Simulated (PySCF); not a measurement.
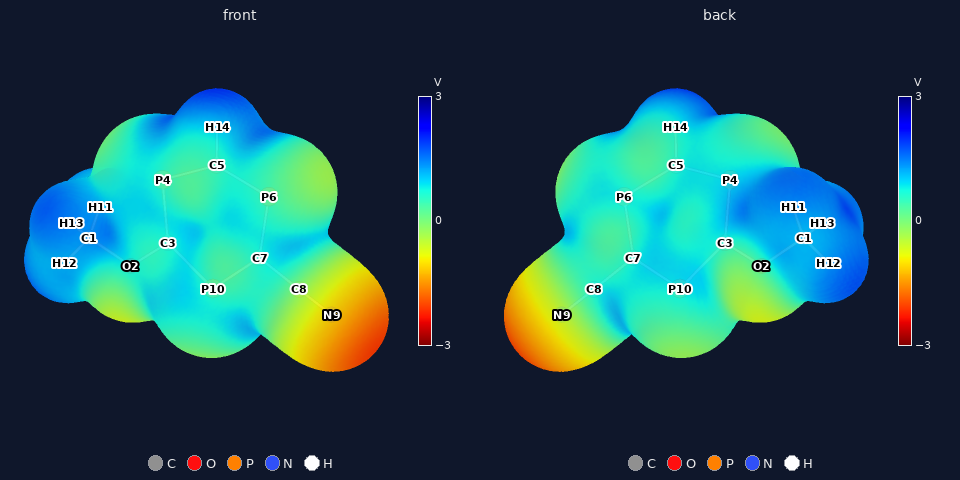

The picture shows: C$_{5}$H$_{4}$NOP$_{3}$ (SMILES COc1pcpc(C#N)p1). The molecular electrostatic potential painted on the density surface at 0.004 e/bohr³, seen from the front and from behind; red is negative and blue positive.

Geometry: GFN2-xTB.

The calculation used PBE0/pcSseg-1, SCF density, gas phase, non-relativistic in PySCF.

```xyz
14

C    -2.7499   -0.7368   -0.7063
O    -1.4104   -1.1355   -0.8257
C    -0.4510   -0.3475   -0.2677
P    -0.9221    1.1258    0.5530
C     0.5706    1.8115    1.0985
P     2.2423    1.3994    1.0316
C     2.2837   -0.1236    0.1541
C     3.5937   -0.6285    0.0183
N     4.6655   -1.0292   -0.0793
P     1.0800   -1.1517   -0.5823
H    -2.9147    0.2351   -1.1859
H    -3.3423   -1.5012   -1.2056
H    -3.0459   -0.6656    0.3473
H     0.3997    2.7472    1.6278
```

Which sites attract a positive test charge, and which a negative one?

Answer. A positive charge is drawn to the negative regions and a negative charge to the positive ones. The most negative region (about −2.1 V) lies over N9, the most positive (about +1.9 V) over H14. N9 is a likely acceptor of a hydrogen bond.

Time and hardware: the PBE0/pcSseg-1 NMR shielding run behind this (14 atoms in its input) took 48 s (wall time) on one thread of Arm Neoverse V2, with a peak memory of 0.93 GiB. The host was shared, so the time is rough.
